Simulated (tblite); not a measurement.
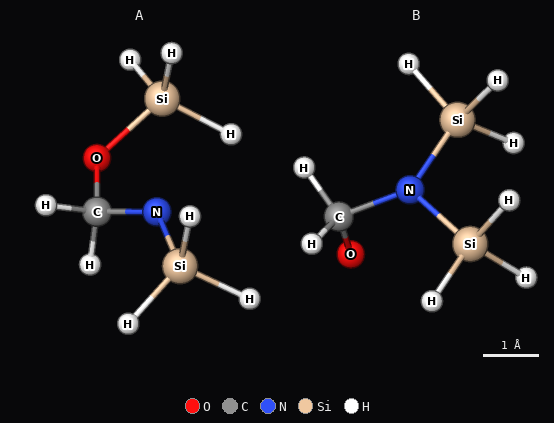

Two geometries of CH₈NOSi₂ (multiplicity 2), drawn at one scale. One is the start of a relaxation, the other its converged end. The picture is a ball-and-stick view, seen at a tilt.

Theory: tblite, GFN2-xTB geometry optimisation, gas phase. 

### Which one is relaxed?

Structure A is the relaxed one. The largest move after the best rigid fit is that of an H atom, 2.71 Å. Largest moves by element: H 2.71 Å, O 1.83 Å, Si 1.08 Å, N 0.70 Å, C 0.66 Å. Some distances before and after: Si–Si 2.751 → 4.509 Å, O–Si 3.298 → 1.635 Å, N–Si 1.694 → 2.876 Å, C–N 1.502 → 1.368 Å. New bonds form, among them: O–Si (3.30 → 1.64 Å). Bonds break, among them: N–Si (1.69 → 2.88 Å). Bond angles that change, for instance: O–C–H 118.3° → 107.2°, N–Si–H 113.8° → 104.9°, C–N–Si 123.5° → 131.1°. Groups turn about C–N by about 105°, N–Si by about 30°. After 213 geometry steps the energy has fallen by 1.662 eV.

The GFN2-xTB geometry optimisation behind this (13 atoms in its input) took 1.3 s (wall time) on one thread of Arm Neoverse V1, with a peak memory of 0.18 GiB. The host was shared with other jobs, which can slow a run.
